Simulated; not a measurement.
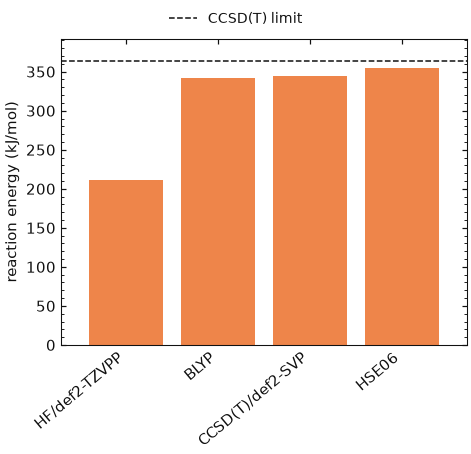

Electronic reaction energy of C₂H₈OSSi (CO[SiH2]CS) → CH₂ ([CH2]) [triplet] + CH₆OSSi (CO[SiH2]S) (SMILES in brackets) at several levels (functionals in def2-TZVPP unless a basis is named), isolated molecules at PBE0-D4 triple-zeta geometries, minima by their frequencies, no zero-point or thermal terms. The line is frozen-core CCSD(T) at the basis limit (MP2 extrapolated from triple and quadruple zeta, plus CCSD(T) less MP2 in a smaller set). The distance of CCSD(T)/def2-SVP to the limit includes basis error. The limit lies 11.1 kJ/mol from CCSD(T)/def2-TZVPP, so the line itself is uncertain by a part of that.

What range do the values span, the line included?

From 210.9 kJ/mol (HF/def2-TZVPP) to 363.3 kJ/mol (CCSD(T) limit).

What do zero-point energy and temperature add?

Zero-point change −26.7 kJ/mol; at 298.15 K and 1 bar the CCSD(T) limit plus thermal terms gives an enthalpy of reaction of 343.1 and a free energy of 293.8 kJ/mol (harmonic PBE0-D4 modes, ideal gas).

Note: one conformer of each flexible molecule; other spin states of the triplet species weren't compared here.
